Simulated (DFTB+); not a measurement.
**DFTB2 run of C6H7N (2-methylpyridine)**

What is the energy change on altering one bond length of C6H7N (2-methylpyridine) at DFTB2? 

The results are computed with DFTB+ 25.1.

4 further runs of the same task are left out: 4 set aside as unsound or not needed.

## (1) The system as given

C6H7N: 14 atoms, total charge 0, spin state singlet. SMILES: `Cc1ccccn1`. The coordinates come from a GFN2-xTB relaxation.

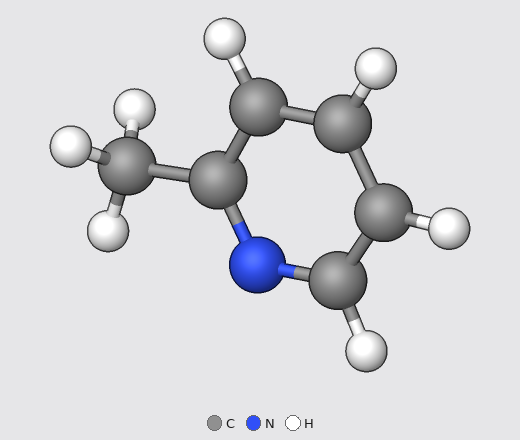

The structure, seen from a chosen angle (carbon grey, nitrogen blue, hydrogen white).

## (2) Energy and forces at DFTB2

The input, geo.gen:

```
14 C
C N H
   1  1      1.528270      0.597690      1.486400
   2  1      0.496220      0.265090      0.454500
   3  1     -0.040190     -1.017640      0.355650
   4  1     -0.991180     -1.272510     -0.615200
   5  1     -1.378730     -0.241430     -1.458400
   6  1     -0.787000      0.998180     -1.281360
   7  2      0.122240      1.246510     -0.354630
   8  3      1.135020      0.422560      2.486230
   9  3      2.409170     -0.029540      1.356900
  10  3      1.813650      1.640930      1.390840
  11  3      0.286690     -1.795000      1.030590
  12  3     -1.425200     -2.257490     -0.714560
  13  3     -2.118690     -0.397390     -2.228110
  14  3     -1.050250      1.840020     -1.908840
```

The input, dftb_in.hsd:

```
Geometry = GenFormat {
  <<< "geo.gen"
}
Hamiltonian = DFTB {
  SCC = Yes
  SlaterKosterFiles = Type2FileNames {
    Prefix = "slakos/"
    Separator = ""
    Suffix = ".spl"
    LowerCaseTypeName = Yes
  }
  MaxAngularMomentum = {
    C = "p"
    N = "p"
    H = "s"
  }
  SCCTolerance = 1e-08
  MaxSCCIterations = 300
  Filling = Fermi {
    Temperature [Kelvin] = 300
  }
  SpinPolarisation = Colinear {
    UnpairedElectrons = 0
  }
  SpinConstants = {
    ShellResolvedSpin = No
    C = -0.023
    N = -0.026
    H = -0.072
  }
}
Analysis = {
  PrintForces = Yes
}
Options = {
  WriteResultsTag = Yes
}
InputVersion = 25.1
```

The run is started by

```bash
dftb+ > output.log
```

The program printed:

```text
|  DFTB+ development version (commit: a23bfb2)

Reading input file 'dftb_in.hsd'
Parser version: 14

--------------------------------------------------------------------------------
Reading SK-files:
./slakos/cc.spl
./slakos/cn.spl
./slakos/ch.spl
./slakos/nn.spl
./slakos/nh.spl
./slakos/hh.spl
Done.

Processed input in HSD format written to 'dftb_pin.hsd'

Starting initialization...
--------------------------------------------------------------------------------
OpenMP threads:              1
Chosen random seed:          1697590473
Current stacksize:           unlimited
Mode:                        Static calculation
Self consistent charges:     Yes
SCC-tolerance:                 0.100000E-07
Max. scc iterations:                    300
Shell resolved Hubbard:      No
Spin polarisation:           Yes
Nr. of up electrons:            18.000000
Nr. of down electrons:          18.000000
Periodic boundaries:         No
Electronic solver:           Relatively robust
Mixer:                       Broyden mixer
Mixing parameter:                  0.200000
Nr. of chrg. vec. in memory:            300
Max. SCC-cycles:                        300
Electronic temperature:              0.950045E-03 H      0.258520E-01 eV
Initial charges:             Set automatically (system chrg:   0.000E+00)
Included shells:             C:  s, p
                             N:  s, p
                             H:  s
Spin coupling constants:     C   1(s)-1(s):  -0.230000E-01
                             C   1(s)-2(p):  -0.230000E-01
                             C   2(p)-1(s):  -0.230000E-01
                             C   2(p)-2(p):  -0.230000E-01
                             N   1(s)-1(s):  -0.260000E-01
                             N   1(s)-2(p):  -0.260000E-01
                             N   2(p)-1(s):  -0.260000E-01
                             N   2(p)-2(p):  -0.260000E-01
                             H   1(s)-1(s):  -0.720000E-01
Extra options:
                             Mulliken analysis
                             Force calculation
Force type                   original

--------------------------------------------------------------------------------

***  Geometry step: 0

 iSCC Total electronic   Diff electronic      SCC error
    1   -0.15872125E+02    0.00000000E+00    0.49365321E+00
    2   -0.15866753E+02   -0.15872125E+02    0.19747132E+00
    3   -0.15879369E+02    0.53723503E-02    0.10793856E+00
    4   -0.15883485E+02   -0.12616001E-01    0.15616119E-01
    5   -0.15883647E+02   -0.41160038E-02    0.35712725E-02
    6   -0.15883649E+02   -0.16263597E-03    0.19144966E-02
    7   -0.15883650E+02   -0.19378224E-05    0.15058322E-03
    8   -0.15883650E+02   -0.56637252E-06    0.33300772E-04
    9   -0.15883650E+02   -0.14102740E-07    0.19580165E-04
   10   -0.15883650E+02   -0.74003736E-09    0.26895833E-05
   11   -0.15883650E+02   -0.20747493E-09    0.72712331E-06
   12   -0.15883650E+02   -0.95337072E-11    0.31706002E-06
   13   -0.15883650E+02   -0.35527137E-13    0.34356953E-07
   14   -0.15883650E+02   -0.12434498E-13    0.89509958E-08

Total Energy:                      -15.3153487734 H         -416.7518 eV
Extrapolated to 0K:                -15.3153487734 H         -416.7518 eV
Total Mermin free energy:          -15.3153487734 H         -416.7518 eV
Force related energy:              -15.3153487734 H         -416.7518 eV

--------------------------------------------------------------------------------
--------------------------------------------------------------------------------
SCC                                    +       0.02 ( 87.3%)       0.03 ( 93.3%)
--------------------------------------------------------------------------------
Missing                                +       0.00 ( 12.7%)       0.00 (  6.7%)
Total                                  =       0.02 (100.0%)       0.03 (100.0%)
--------------------------------------------------------------------------------
```

detailed.out:

```text
Fermi distribution function

Calculation with static geometry

********************************************************************************
 iSCC Total electronic   Diff electronic      SCC error
   14   -0.15883650E+02   -0.12434498E-13    0.89509958E-08
********************************************************************************

 Total charge:    -0.00000000

 Atomic gross charges (e)
 Atom           Charge
    1      -0.20822811
    2       0.17550238
    3      -0.12757597
    4      -0.03555450
    5      -0.11448879
    6       0.07783004
    7      -0.23987173
    8       0.06952176
    9       0.06930506
   10       0.07520677
   11       0.07214870
   12       0.06725412
   13       0.07265307
   14       0.04629719

Nr. of electrons (up):     18.00000000
Atom populations (up)
 Atom       Population
    1       2.10411405
    2       1.91224881
    3       2.06378798
    4       2.01777725
    5       2.05724439
    6       1.96108498
    7       2.61993587
    8       0.46523912
    9       0.46534747
   10       0.46239662
   11       0.46392565
   12       0.46637294
   13       0.46367346
   14       0.47685140

l-shell populations (up)
 Atom Sh.   l       Population
    1   1   0       0.62720783
    1   2   1       1.47690623
    2   1   0       0.57237042
    2   2   1       1.33987839
    3   1   0       0.60601289
    3   2   1       1.45777510
    4   1   0       0.60272349
    4   2   1       1.41505376
    5   1   0       0.60421754
    5   2   1       1.45302685
    6   1   0       0.58603487
    6   2   1       1.37505011
    7   1   0       0.73372429
    7   2   1       1.88621158
    8   1   0       0.46523912
    9   1   0       0.46534747
   10   1   0       0.46239662
   11   1   0       0.46392565
   12   1   0       0.46637294
   13   1   0       0.46367346
   14   1   0       0.47685140

Orbital populations (up)
 Atom Sh.   l   m       Population  Label
    1   1   0   0       0.62720783  s
    1   2   1  -1       0.49554723  p_y
    1   2   1   0       0.49090209  p_z
    1   2   1   1       0.49045691  p_x
    2   1   0   0       0.57237042  s
    2   2   1  -1       0.43916847  p_y
    2   2   1   0       0.44835037  p_z
    2   2   1   1       0.45235955  p_x
    3   1   0   0       0.60601289  s
    3   2   1  -1       0.47352587  p_y
    3   2   1   0       0.48941099  p_z
    3   2   1   1       0.49483824  p_x
    4   1   0   0       0.60272349  s
    4   2   1  -1       0.46826327  p_y
    4   2   1   0       0.47205296  p_z
    4   2   1   1       0.47473753  p_x
    5   1   0   0       0.60421754  s
    5   2   1  -1       0.47099808  p_y
    5   2   1   0       0.48785599  p_z
    5   2   1   1       0.49417279  p_x
    6   1   0   0       0.58603487  s
    6   2   1  -1       0.45843648  p_y
    6   2   1   0       0.46044667  p_z
    6   2   1   1       0.45616696  p_x
    7   1   0   0       0.73372429  s
    7   2   1  -1       0.76898957  p_y
    7   2   1   0       0.53135345  p_z
    7   2   1   1       0.58586856  p_x
    8   1   0   0       0.46523912  s
    9   1   0   0       0.46534747  s
   10   1   0   0       0.46239662  s
   11   1   0   0       0.46392565  s
   12   1   0   0       0.46637294  s
   13   1   0   0       0.46367346  s
   14   1   0   0       0.47685140  s

Nr. of electrons (down):     18.00000000
Atom populations (down)
 Atom       Population
    1       2.10411405
    2       1.91224881
    3       2.06378798
    4       2.01777725
    5       2.05724439
    6       1.96108498
    7       2.61993587
    8       0.46523912
    9       0.46534747
   10       0.46239662
   11       0.46392565
   12       0.46637294
   13       0.46367346
   14       0.47685140

l-shell populations (down)
 Atom Sh.   l       Population
    1   1   0       0.62720783
    1   2   1       1.47690623
    2   1   0       0.57237042
    2   2   1       1.33987839
    3   1   0       0.60601289
    3   2   1       1.45777510
    4   1   0       0.60272349
    4   2   1       1.41505376
    5   1   0       0.60421754
    5   2   1       1.45302685
    6   1   0       0.58603487
    6   2   1       1.37505011
    7   1   0       0.73372429
    7   2   1       1.88621158
    8   1   0       0.46523912
    9   1   0       0.46534747
   10   1   0       0.46239662
   11   1   0       0.46392565
   12   1   0       0.46637294
   13   1   0       0.46367346
   14   1   0       0.47685140

Orbital populations (down)
 Atom Sh.   l   m       Population  Label
    1   1   0   0       0.62720783  s
    1   2   1  -1       0.49554723  p_y
    1   2   1   0       0.49090209  p_z
    1   2   1   1       0.49045691  p_x
    2   1   0   0       0.57237042  s
    2   2   1  -1       0.43916847  p_y
    2   2   1   0       0.44835037  p_z
    2   2   1   1       0.45235955  p_x
    3   1   0   0       0.60601289  s
    3   2   1  -1       0.47352587  p_y
    3   2   1   0       0.48941099  p_z
    3   2   1   1       0.49483824  p_x
    4   1   0   0       0.60272349  s
    4   2   1  -1       0.46826327  p_y
    4   2   1   0       0.47205296  p_z
    4   2   1   1       0.47473753  p_x
    5   1   0   0       0.60421754  s
    5   2   1  -1       0.47099808  p_y
    5   2   1   0       0.48785599  p_z
    5   2   1   1       0.49417279  p_x
    6   1   0   0       0.58603487  s
    6   2   1  -1       0.45843648  p_y
    6   2   1   0       0.46044667  p_z
    6   2   1   1       0.45616696  p_x
    7   1   0   0       0.73372429  s
    7   2   1  -1       0.76898957  p_y
    7   2   1   0       0.53135345  p_z
    7   2   1   1       0.58586856  p_x
    8   1   0   0       0.46523912  s
    9   1   0   0       0.46534747  s
   10   1   0   0       0.46239662  s
   11   1   0   0       0.46392565  s
   12   1   0   0       0.46637294  s
   13   1   0   0       0.46367346  s
   14   1   0   0       0.47685140  s

Spin  up
Fermi level:                        -0.1358287213 H           -3.6961 eV
Band energy:                        -7.5788934600 H         -206.2322 eV
TS:                                  0.0000000000 H            0.0000 eV
Band free energy (E-TS):            -7.5788934600 H         -206.2322 eV
Extrapolated E(0K):                 -7.5788934600 H         -206.2322 eV
Input / Output electrons (up):     18.0000000000     18.0000000000

Spin  down
Fermi level:                        -0.1358287213 H           -3.6961 eV
Band energy:                        -7.5788934600 H         -206.2322 eV
TS:                                  0.0000000000 H            0.0000 eV
Band free energy (E-TS):            -7.5788934600 H         -206.2322 eV
Extrapolated E(0K):                 -7.5788934600 H         -206.2322 eV
Input / Output electrons (down):     18.0000000000     18.0000000000

Energy H0:                         -15.8914694412 H         -432.4289 eV
Energy SCC:                          0.0078195574 H            0.2128 eV
Energy SPIN:                         0.0000000000 H            0.0000 eV
Total Electronic energy:           -15.8836498838 H         -432.2161 eV
Repulsive energy:                    0.5683011104 H           15.4643 eV
Total energy:                      -15.3153487734 H         -416.7518 eV
Extrapolated to 0:                 -15.3153487734 H         -416.7518 eV
Total Mermin free energy:          -15.3153487734 H         -416.7518 eV
Force related energy:              -15.3153487734 H         -416.7518 eV

Non-constrained calculation

SCC converged

Total Forces
    1     -0.005772925661     -0.003194757394     -0.005770095712
    2      0.013080545267     -0.001018220069      0.015075508754
    3     -0.000562561594     -0.003272889994      0.000661120779
    4     -0.001329012152     -0.000981280925     -0.001057921453
    5     -0.000841578319     -0.004638167608      0.000937604004
    6     -0.004217628610      0.005246211453     -0.006707374124
    7      0.009800259131      0.016596266814      0.004489390852
    8     -0.000798468459     -0.000493215229      0.006605116174
    9      0.005706427956     -0.002675589242      0.000677793135
   10      0.003298105254      0.005395379906      0.001578864256
   11      0.003292227088     -0.009170664641      0.007334804245
   12     -0.004848364322     -0.011198536236     -0.001068261128
   13     -0.008438279845     -0.002005384466     -0.008777585879
   14     -0.008368745732      0.011410847632     -0.013978963903

Maximal derivative component:        0.165963E-01 au

Dipole moment:   -0.03579526   -0.32278889    0.08805658 au
Dipole moment:   -0.09098248   -0.82044759    0.22381751 Debye
```

Run time: 0.08 s. Hardware: 1 thread of Intel Xeon Platinum 8488C (Sapphire Rapids), shared host.

(Continued in part 2 of 2.)
